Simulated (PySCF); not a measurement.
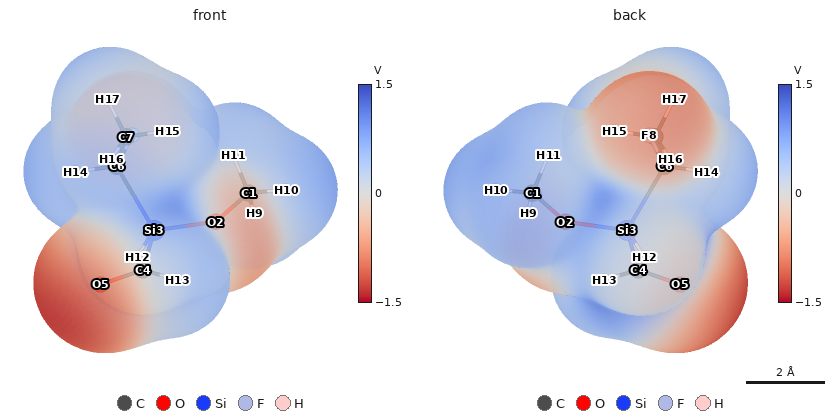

*C$_{4}$H$_{9}$FO$_{2}$Si. The molecular electrostatic potential painted on the density surface at 0.001 e/bohr³, seen from the front and from behind; red is negative and blue positive.*

Geometry: GFN2-xTB.

Computed with PBE0/pcSseg-1, SCF density, gas phase, non-relativistic (PySCF).

```yaml
atoms:
  - { symbol: C, position_ang: [-2.4785, -0.2137, 0.1450] }
  - { symbol: O, position_ang: [-1.4052, 0.6947, 0.1418] }
  - { symbol: Si, position_ang: [-0.0157, 0.6630, -0.6818] }
  - { symbol: C, position_ang: [0.8597, 2.2080, 0.0268] }
  - { symbol: O, position_ang: [1.9624, 2.5557, -0.3087] }
  - { symbol: C, position_ang: [1.0381, -0.9052, -0.2657] }
  - { symbol: C, position_ang: [1.4219, -1.0251, 1.2023] }
  - { symbol: F, position_ang: [0.2746, -2.0266, -0.6152] }
  - { symbol: H, position_ang: [-3.0431, -0.1296, -0.7844] }
  - { symbol: H, position_ang: [-3.1238, 0.0384, 0.9862] }
  - { symbol: H, position_ang: [-2.1223, -1.2386, 0.2473] }
  - { symbol: H, position_ang: [-0.1756, 0.7200, -2.1349] }
  - { symbol: H, position_ang: [0.3087, 2.8064, 0.7823] }
  - { symbol: H, position_ang: [1.9353, -0.9788, -0.8894] }
  - { symbol: H, position_ang: [0.5394, -0.9673, 1.8363] }
  - { symbol: H, position_ang: [2.0972, -0.2140, 1.4611] }
  - { symbol: H, position_ang: [1.9198, -1.9754, 1.3873] }
```

### Which sites attract a positive test charge, and which a negative one?

A positive charge is drawn to the negative regions and a negative charge to the positive ones. The most negative region (about −1.3 V) lies over O5, the most positive (about +0.9 V) over Si3 and C4. O5 is a likely acceptor of a hydrogen bond.

### What dipole moment does the calculation give?

Its dipole moment is 2.17 D.

The PBE0/pcSseg-1 NMR shielding run behind this (17 atoms in its input) took 49 s of wall time on one thread of Arm Neoverse V1, with a peak memory of 0.84 GiB. The host was shared, so the time is rough.
